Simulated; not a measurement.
# Work function of Hf₂CF₂ MXene under honeycomb ZnO

Hf₂CF₂ MXene under honeycomb ZnO between vacuum on both sides (LDA, 18 × 18 k-points in the plane). The curve is the electrostatic potential energy of an electron, averaged over planes parallel to the surface; zero is the Fermi level.

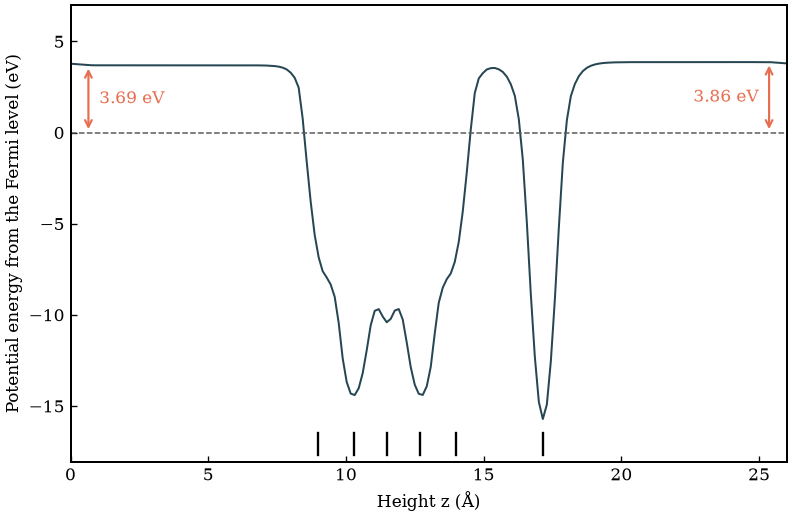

Away from the layers the potential is flat, and its height above the Fermi level is the work function: 3.86 eV on the upper face and 3.69 eV on the lower one. The difference of 0.17 eV is the step that the slab's dipole makes between its two sides. The ticks at the foot mark the six atomic layers, 8.2 Å from the first to the last. Near the atoms the curve depends on how their cores are smoothed; only its flat parts count here. Both sheets share one cell in the plane, so at least one of them is strained.

Unless a measurement is named, the values are calculated.

Run time: 35 s on 4 threads of Intel Xeon Platinum 8488C (Sapphire Rapids), shared host (SCF, bands and DOS, LDA, Hf2ZnCOF2, 7 atoms, k-mesh 18×18×1, cutoff 420 eV).
